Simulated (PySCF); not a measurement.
## Electronic structure of C6H9NSSi (SMILES CS[Si]1(/C=C/C#N)CC1) in real space

Input

```
{"job": {"kind": "nmr", "xc": "PBE0", "basis": "pcSseg-1"}, "charge": 0, "multiplicity": 1}
C     -2.838629    -0.748943     0.261719
S     -1.202399    -1.541437     0.232923
Si     0.085790     0.168669     0.046059
C      1.844496    -0.362750    -0.234750
C      2.218857    -1.644531    -0.303555
C      3.554916    -2.029211    -0.515860
N      4.647181    -2.335429    -0.689706
C     -0.293124     1.809462     0.900392
C     -0.537685     1.820872    -0.620141
H     -3.561792    -1.543331     0.414193
H     -2.888994    -0.039800     1.080916
H     -3.022555    -0.256975    -0.687691
H      2.592466     0.409918    -0.342354
H      1.503572    -2.450092    -0.199322
H      0.511464     2.438212     1.251600
H     -1.172431     1.918943     1.519463
H     -1.567127     1.935928    -0.928680
H      0.117237     2.456816    -1.196864
```

Launched as:

```sh
OMP_NUM_THREADS=1 python probes_run.py task.json out
```

Geometry: GFN2-xTB.

These are results of PBE0/pcSseg-1, SCF density, gas phase, non-relativistic (PySCF 2.14.0), not measurements.

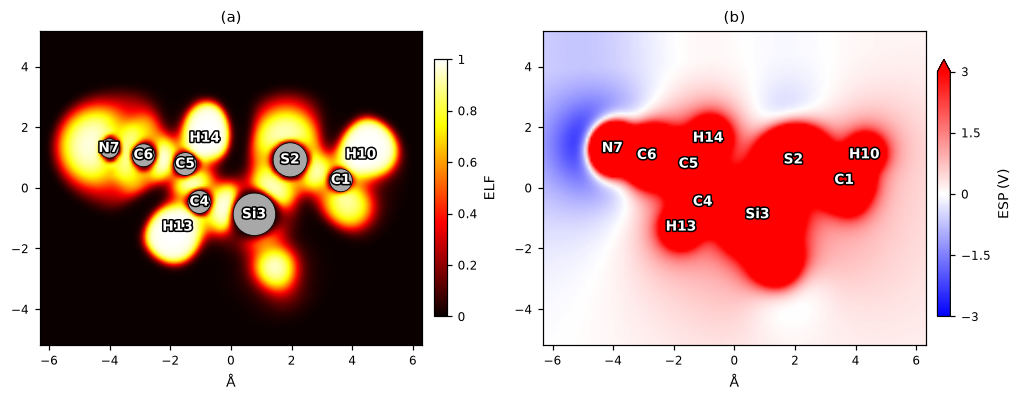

Figure 1. (a) ELF; (b) molecular electrostatic potential on the plane of atoms C4, C5 and H14. Grey discs cover the atomic cores in the ELF map.

Q: What does the map show?

A: The section cuts through C, S, Si, N and H sites. C–N (1.15 Å): the ELF peaks at about 0.85 between the atoms (a short, multiple covalent bond). C–C (1.34 Å): the ELF peaks at about 0.95 between the atoms: a multiple bond. C–S (1.82 Å): the ELF peaks at about 0.90 between the atoms: a covalent bond. C–Si (1.86 Å): the ELF peaks at about 0.95 between the atoms, as expected for a shared electron pair. Si–S (2.15 Å): the ELF peaks at about 0.95 between the atoms (a shared electron pair). The ELF also peaks beside N7 and S2, away from the bonds: lone-pair regions. In this plane, outside the dense part of the molecule, the potential is most negative (−2.2 V) near N7.

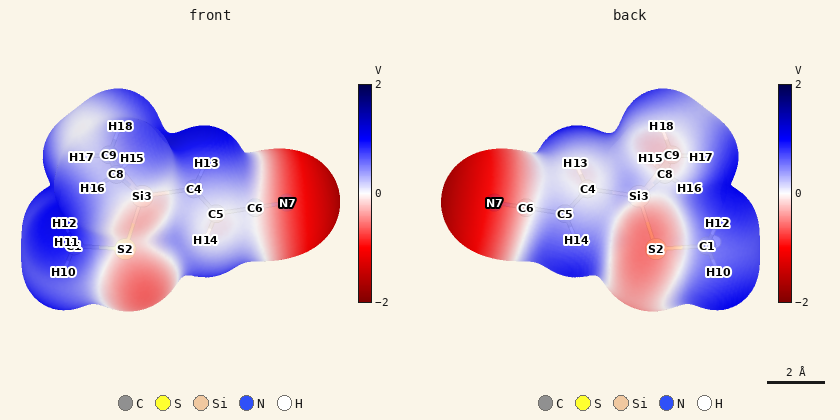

Figure 2. The molecular electrostatic potential painted on the density surface at 0.001 e/bohr³, seen from the front and from behind; red is negative and blue positive.

Q: Where is the surface potential most negative and most positive?

A: The most negative region (about −1.6 V) lies over N7, the most positive (about +1.1 V) over the C, H and Si atoms. N7 is a likely acceptor of a hydrogen bond.

Q: How polar is the molecule by this calculation?

A: Its dipole moment is 5.48 D.

Cost: the PBE0/pcSseg-1 NMR shielding run behind this (18 atoms in its input) took 2.5 min of wall time on one thread of Intel Xeon at 2.5 GHz, with a peak memory of 0.98 GiB. The host was shared with other jobs.
